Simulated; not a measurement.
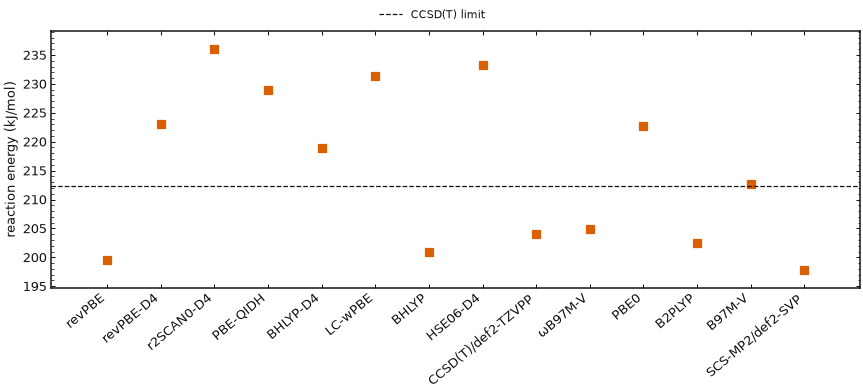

Electronic reaction energy of Si₃NH₈Cl ([SiH3]N[SiH2][SiH2]Cl) → Si₂NH₆Cl ([SiH3]N[SiH2]Cl) + SiH₂ ([SiH2]) [singlet] (SMILES in brackets) at several levels (functionals in def2-TZVPP unless a basis is named), isolated molecules at PBE0-D4 triple-zeta geometries, minima by their frequencies, no zero-point or thermal terms. The line is frozen-core CCSD(T) at the basis limit (MP2 extrapolated from triple and quadruple zeta, plus CCSD(T) less MP2 in a smaller set). PBE-QIDH and B2PLYP hold a correlation term that converges slowly with the basis, so part of the distance to the limit is basis error. No dispersion term is added to revPBE, PBE-QIDH, LC-wPBE, BHLYP, PBE0 and B2PLYP. The distance of CCSD(T)/def2-TZVPP and SCS-MP2/def2-SVP to the limit includes basis error. The limit lies 8.4 kJ/mol from CCSD(T)/def2-TZVPP, so the line itself is uncertain by a part of that.

**Which level comes closest to the line (CCSD(T) limit), and which misses most?**

Closest B97M-V (212.6 kJ/mol), against 212.4 kJ/mol; farthest r2SCAN0-D4 (236.1 kJ/mol).

**Give the values.**

```
             level  kJ/mol  less CCSD(T) limit
            revPBE   199.5               −12.9
         revPBE-D4   223.1                10.7
        r2SCAN0-D4   236.1                23.7
          PBE-QIDH   228.9                16.4
          BHLYP-D4   218.9                 6.4
           LC-wPBE   231.3                18.9
             BHLYP   200.9               −11.6
          HSE06-D4   233.2                20.8
CCSD(T)/def2-TZVPP   204.0                −8.4
           ωB97M-V   205.0                −7.4
              PBE0   222.8                10.3
            B2PLYP   202.5                −9.9
            B97M-V   212.6                 0.2
  SCS-MP2/def2-SVP   197.8               −14.6
     CCSD(T) limit   212.4                 0.0
```

Note: one conformer of each flexible molecule.
